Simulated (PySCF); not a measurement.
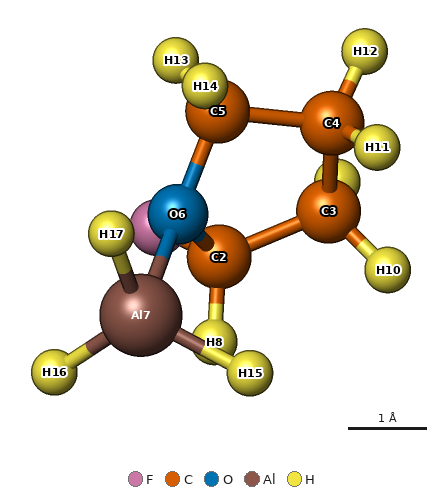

Figure 1. The structure as given in the input (ball-and-stick view, seen at a tilt; atoms are numbered from 1 in the order of the input). Sticks mark near contacts.

C4H10AlFO: NMR shielding calculation

The run: NMR shielding calculation of C4H10AlFO. Method and program: GIAO PBE0/IGLO-II NMR shielding, non-relativistic, gas phase (PySCF 2.14.0).

The geometry comes from this level: GFN2-xTB. Figures and captions count atoms from 1; the log counts them from 0 in places.

## The program's output
```
coarse grid: 14344 points
cycle   1  E = -575.4214882368  dE =  8.525e-01  |g| = 6.775e-01  |ddm| = 3.025e+00
cycle   2  E = -575.3748592713  dE =  4.663e-02  |g| = 9.040e-01  |ddm| = 8.604e-01
cycle   3  E = -575.5005060614  dE = -1.256e-01  |g| = 7.457e-02  |ddm| = 4.976e-01
cycle   4  E = -575.5012409460  dE = -7.349e-04  |g| = 3.373e-02  |ddm| = 6.275e-02
cycle   5  E = -575.5014654084  dE = -2.245e-04  |g| = 7.085e-03  |ddm| = 2.619e-02
cycle   6  E = -575.5014743406  dE = -8.932e-06  |g| = 2.073e-03  |ddm| = 5.185e-03
final grid: 133256 points
cycle   7  E = -575.5173019749  dE = -9.008e-05  |g| = 9.323e-03  |ddm| = 3.508e-02
cycle   8  E = -575.5172909364  dE =  1.104e-05  |g| = 1.231e-02  |ddm| = 1.171e-02
cycle   9  E = -575.5173184584  dE = -2.752e-05  |g| = 9.372e-04  |ddm| = 6.794e-03
cycle  10  E = -575.5173185876  dE = -1.291e-07  |g| = 3.744e-04  |ddm| = 9.157e-04
cycle  11  E = -575.5173186144  dE = -2.682e-08  |g| = 5.592e-05  |ddm| = 2.853e-04
cycle  12  E = -575.5173186149  dE = -4.752e-10  |g| = 2.556e-05  |ddm| = 4.989e-05
```

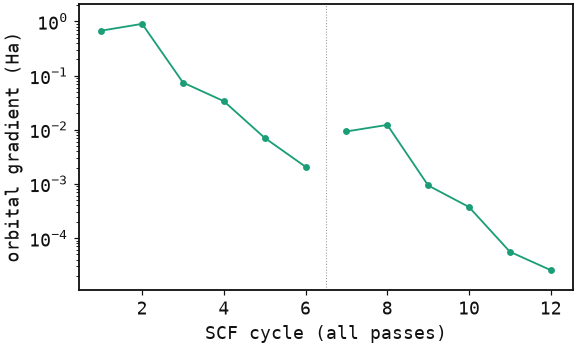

Figure 2. Convergence of the self-consistent field: orbital gradient against the SCF cycle. The dotted line marks the change from a coarse to the final integration grid. The first 6 cycles use a coarse grid, the final grid takes over at cycle 7, and the field converges after 12 cycles in all.

```
converged SCF energy = -575.5173186149

GIAO shielding tensors (ppm)
atom      isotropic    diamagn.    paramagn.     s11        s22        s33       span
  0 F      315.853     471.934    -156.081    205.954    347.698    393.909    187.955
  1 C       71.364     240.501    -169.137     45.062     73.226     95.805     50.743
  2 C      154.026     248.087     -94.061    126.219    154.875    180.983     54.764
  3 C      162.256     246.009     -83.753    135.191    173.278    178.301     43.110
  4 C      115.905     244.337    -128.432     66.904    110.347    170.463    103.559
  5 O      232.421     399.915    -167.494    175.558    218.261    303.444    127.886
  6 Al     413.191     796.079    -382.887    389.640    413.931    436.003     46.363
  7 H       25.598      30.103      -4.505     22.627     25.344     28.823      6.196
  8 H       29.907      30.228      -0.321     25.354     28.184     36.183     10.829
  9 H       29.544      30.165      -0.621     25.585     27.394     35.651     10.066
 10 H       29.931      30.732      -0.801     25.320     27.653     36.819     11.498
 11 H       30.074      29.540       0.534     25.503     27.339     37.380     11.878
 12 H       27.733      30.347      -2.613     23.145     26.265     33.790     10.646
 13 H       27.319      30.410      -3.091     22.879     26.723     32.354      9.475
 14 H       27.616      30.632      -3.016     23.966     27.112     31.771      7.804
 15 H       27.342      29.902      -2.560     23.959     26.244     31.823      7.864
 16 H       27.565      30.291      -2.725     23.891     26.792     32.013      8.122
```

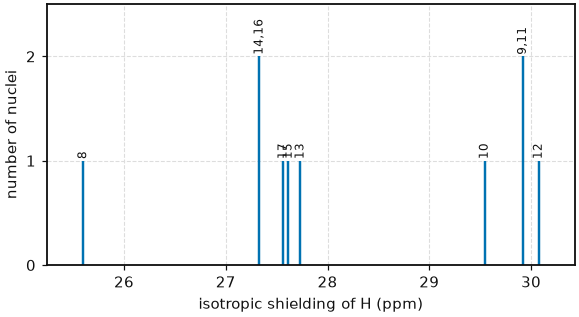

Figure 3. Isotropic shieldings of the hydrogen nuclei in this fixed geometry, labelled by atom number; shielding grows to the right, so chemical shift grows to the left. The least shielded is H8 (25.6 ppm), the most shielded H12 (30.1 ppm).

This output came from the following input.

## Input file
```
{"job": {"kind": "nmr", "xc": "PBE0", "basis": "IGLO-II", "pop": false}, "charge": 0, "multiplicity": 1}
F      0.306922     0.692326    -2.140036
C      0.113842     0.829129    -0.787225
C     -1.376815     0.694536    -0.460701
C     -1.480329    -0.694491     0.191287
C     -0.131232    -1.325360    -0.146592
O      0.758742    -0.214357    -0.149144
Al     2.073494     0.369399     1.059357
H      0.591192     1.771377    -0.496291
H     -1.951241     0.760216    -1.384158
H     -1.697341     1.486231     0.211820
H     -1.578591    -0.597355     1.271960
H     -2.314504    -1.276376    -0.192512
H     -0.134409    -1.783714    -1.141946
H      0.234941    -2.034667     0.594000
H      1.160386     1.335767     1.929235
H      3.028129     1.071521     0.027482
H      2.389817    -1.072154     1.603555
```

The first line tells a small driver script what to run in PySCF; the rest is the geometry in Å.

Launch command:
```bash
OMP_NUM_THREADS=1 python <driver script> task.json out
```

## Summary

- outcome: converged
- total energy: −575.517319 hartree
- HOMO: −7.43 eV
- LUMO: 0.46 eV
- dipole moment: 5.24 D
- isotropic shielding, F: 315.9 ppm
- isotropic shielding, C: 71.4 to 162.3 ppm
- isotropic shielding, O: 232.4 ppm
- isotropic shielding, Al: 413.2 ppm
- isotropic shielding, H: 25.6 to 30.1 ppm
- hardware: 1 CPU thread, shared host
- wall time: 27 s
- peak memory: 0.94 GiB

Settings chosen away from the usual ones: PBE0/IGLO-II.

Hardware used: one thread of Arm Neoverse V1. The machine was shared with other jobs.
